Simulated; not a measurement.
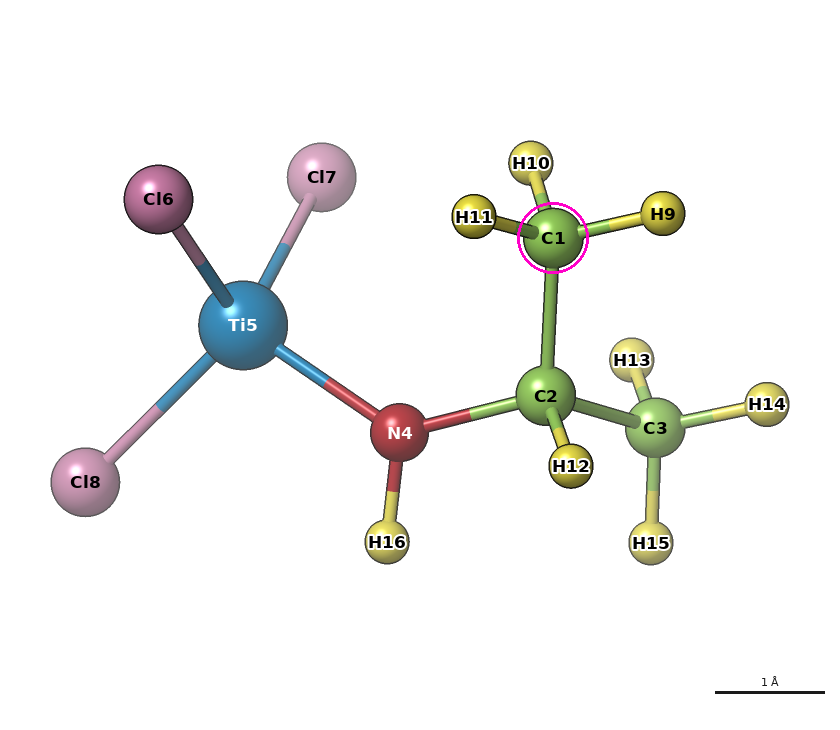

Orthographic view. Depth is shown by fading: the farther an atom, the more it takes the colour of the background. Charge 0, singlet. Computed geometry: PBE-D4/def2-SVP optimisation. No frequency run is at hand to confirm it as a minimum.

**Which atoms are bonded to the circled atom?**

The circled atom is C1; it is bonded to C2, H9, H10, H11.

**What is the shortest path along bonds from the circled atom to H14?**

C1–C2–C3–H14, 3 bonds; through space the two are 2.79 Å apart.

**Of C3 and H13, which is nearer the viewer?**

C3; the bond to H13 points away from the viewer, so it looks shorter than its 1.11 Å.

**Which atom is farthest from the viewer?**

Cl7, 2.1 Å behind the mean position.

Timing: the calculation behind this (16 atoms in its input) took 56 s on one NVIDIA H100 GPU, with 5 threads of AMD EPYC 7R13. The host and GPU were shared, and the program was a development build.
